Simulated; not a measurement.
C₂H₆AlNO

Input file:

```
crystal:
  periodic: [false, false, false]
  atoms:
    - { symbol: "N", position_ang: [-0.2973, 1.3086, 0.6535] }
    - { symbol: C, position_ang: [0.1917, 0.3479, -0.2757] }
    - { symbol: Al, position_ang: [1.2324, -1.0101, 0.7221] }
    - { symbol: C, position_ang: [-0.8202, -0.2962, -1.081] }
    - { symbol: O, position_ang: [-1.8124, -0.8977, -0.543] }
    - { symbol: H, position_ang: [-1.0524, 0.922, 1.2697] }
    - { symbol: H, position_ang: [-0.8172, 2.085, 0.0848] }
    - { symbol: H, position_ang: [0.9429, 0.863, -0.9793] }
    - { symbol: H, position_ang: [0.5592, -1.8974, 1.8872] }
    - { symbol: H, position_ang: [2.8139, -1.2199, 0.4224] }
    - { symbol: H, position_ang: [-0.8753, -0.2624, -2.1401] }
basis:
  gaussian: { orbitals: def2-SVP }
hamiltonian:
  xc: pbe0
  dispersion: d4
relax:
  f_tol: 0.015
  max_steps: 40
output:
  orbitals: {}
```

Launched as:

```sh
dft run input.yaml --threads 2 --pin off --max-ram 3072MiB --backend cpu --events-out ev --progress --plain --runs-dir out
```

The fields are those of the relaxed geometry.

The calculation used RKS PBE0-D4/def2-SVP.

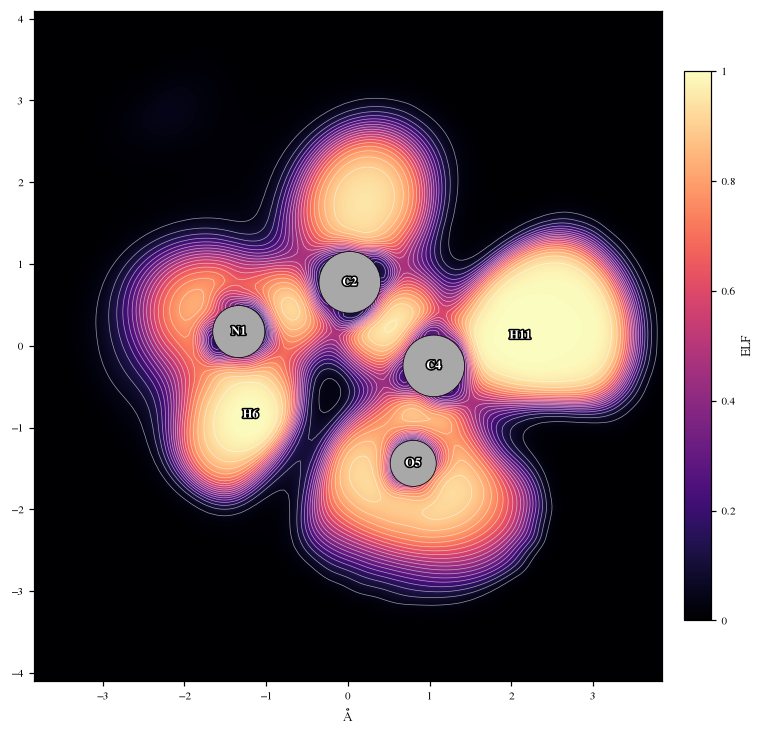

Figure 1. ELF on the plane of atoms O5, C4 and H11. Grey discs cover the atomic cores.

Q: What does the map show?

A: The section cuts through N, C, O and H sites. C–O (1.22 Å): the ELF peaks at about 0.85 between the atoms; a multiple bond. C–C (1.45 Å): the ELF peaks at about 0.95 between the atoms, as expected for a covalent bond. C–N (1.49 Å): the ELF peaks at about 0.90 between the atoms, as expected for localised, covalent bonding. N–H (1.03 Å): the ELF climbs to about 1 towards the hydrogen, as it does in any bond to H; an ordinary covalent bond to hydrogen. C–H (1.12 Å): the ELF climbs to about 1 towards the hydrogen (an ordinary covalent bond to hydrogen). The ELF also peaks beside O5, away from the bonds: lone-pair regions.

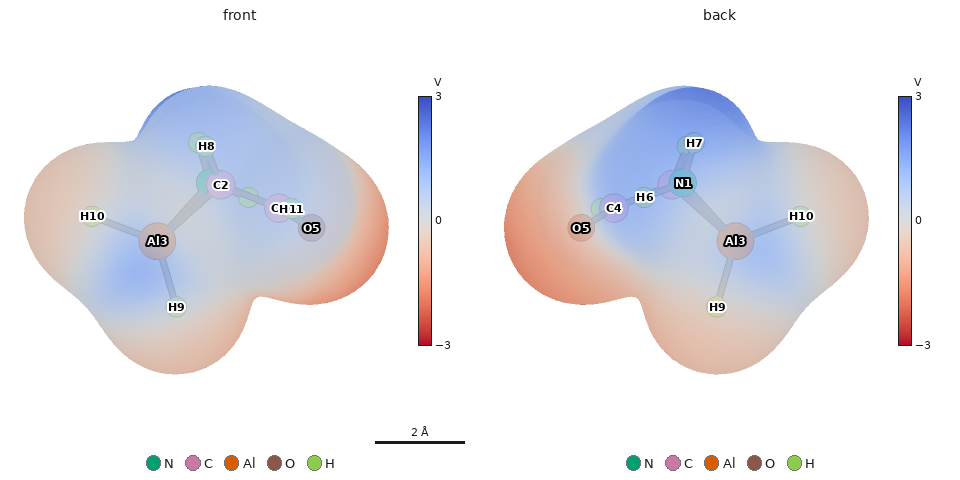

Figure 2. The electrostatic potential painted on the density surface at 0.001 e/bohr³, seen from the front and from behind; the colour scale runs from red (negative) to blue (positive).

Q: Describe the electrostatic potential map.

A: The most negative region (about −1.7 V) lies over O5, the most positive (about +2.1 V) over H7. O5 is a likely acceptor of a hydrogen bond.

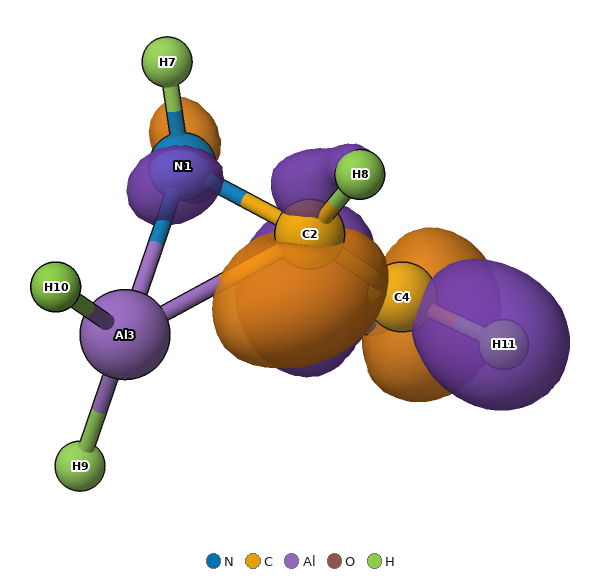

Figure 3. The HOMO−1 at ±0.15 Å⁻³ᐟ² (orange and purple are the two phases), seen at a tilt.

Q: Describe this orbital and give its energy.

A: By Hirshfeld shares it lies mainly on O5 (about 55 %), C2 (about 15 %), C4 (about 10 %) and H11 (about 5 %). Its energy is −7.55 eV.

Run time: the PBE0-D4/def2-SVP relaxation behind this (11 atoms in its input) took 53 s (wall time) on 2 threads of Arm Neoverse V1, with a peak memory of 0.21 GiB. The host was shared, so the time is rough. The program was a development build.
